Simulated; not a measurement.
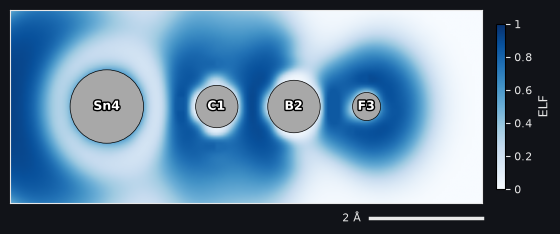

Figure 1: CBFSn (SMILES FB=[C]=[Sn]). ELF on a plane that holds the molecular axis. Grey discs cover the atomic cores.

Geometry: B3LYP-D3(BJ)/def2-SVP; core potentials replace the inner electrons of Sn.

Computed with an electronic-structure code, isolated molecule in a Gaussian basis; Kohn-Sham density functional theory, functional PBE0.

Question: What do the fields say about this system?

Answer:
- Atoms in the plane: C, B, F and Sn.
- B–F (1.29 Å): the ELF peaks at about 0.85 between the atoms; a short, strongly polar bond.
- C–B (1.37 Å): the ELF peaks at about 0.90 between the atoms, as expected for a covalent bond.
- C–Sn (1.96 Å): the ELF peaks at about 0.85 in the valence shell of C, 0.6 Å from its nucleus, and drops to about 0.20 between the two atoms.
- The ELF also peaks beside F3, away from the bonds: lone-pair regions.

Cost: the run behind this (4 atoms in its input) took 5.4 s of wall time on one thread of Intel Xeon 6975P-C (Granite Rapids). The host was shared with other jobs. The program was a development build.
